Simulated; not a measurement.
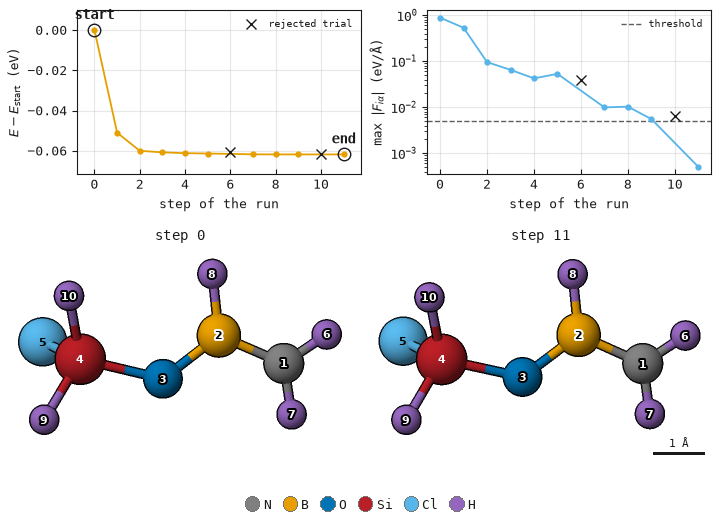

First and last geometry of a relaxation of BSiNH5OCl, with the history of the run. Style: ball-and-stick. Shown face on.

The start comes from PBE-D4/def2-SVP.

These are results of RKS PBE0-D4/def2-TZVP, not measurements. Settings: force threshold 0.005 eV/Å; at most 150 steps.

Q: What do the curves and the structures tell?

A: It converged. Over 9 accepted moves (11 points after the start) the energy falls by 0.062 eV. Largest force component: 0.89 eV/Å at the start, 0.0005 eV/Å at the end. The line search rejected the trial steps at points 6, 10 of the run, counted from 0. The largest move after the best rigid fit is that of H9, 0.050 Å. Largest moves by element: H 0.050 Å, Cl 0.042 Å, O 0.039 Å, Si 0.026 Å, N 0.023 Å, B 0.020 Å. Among the contacts that change: O3–Si4 1.669 → 1.628 Å, Si4–Cl5 2.079 → 2.052 Å, B2–H8 1.222 → 1.201 Å, Si4–H10 1.499 → 1.480 Å.

```json
{"step": "0", "E − E(0), eV": "0.0000", "largest force component, eV/Å": "0.8866", "note": ""}
{"step": "1", "E − E(0), eV": "-0.0510", "largest force component, eV/Å": "0.5344", "note": ""}
{"step": "2", "E − E(0), eV": "-0.0600", "largest force component, eV/Å": "0.0957", "note": ""}
{"step": "3", "E − E(0), eV": "-0.0608", "largest force component, eV/Å": "0.0649", "note": ""}
{"step": "4", "E − E(0), eV": "-0.0612", "largest force component, eV/Å": "0.0424", "note": ""}
{"step": "5", "E − E(0), eV": "-0.0614", "largest force component, eV/Å": "0.0531", "note": ""}
{"step": "6", "E − E(0), eV": "-0.0606", "largest force component, eV/Å": "0.0386", "note": "rejected"}
{"step": "7", "E − E(0), eV": "-0.0618", "largest force component, eV/Å": "0.0099", "note": ""}
{"step": "8", "E − E(0), eV": "-0.0618", "largest force component, eV/Å": "0.0103", "note": ""}
{"step": "9", "E − E(0), eV": "-0.0618", "largest force component, eV/Å": "0.0055", "note": ""}
{"step": "10", "E − E(0), eV": "-0.0618", "largest force component, eV/Å": "0.0064", "note": "rejected"}
{"step": "11", "E − E(0), eV": "-0.0618", "largest force component, eV/Å": "0.0005", "note": ""}
```

A run of the PBE0-D4/def2-TZVP relaxation behind this (10 atoms in its input) took 42 s of wall time on 4 threads of Arm Neoverse V1. Launch command: `dft run in.yaml --threads 4 --pin off --events-out ev --progress --plain --max-ram 10444MiB`. The host was shared with other jobs. The program was a development build.
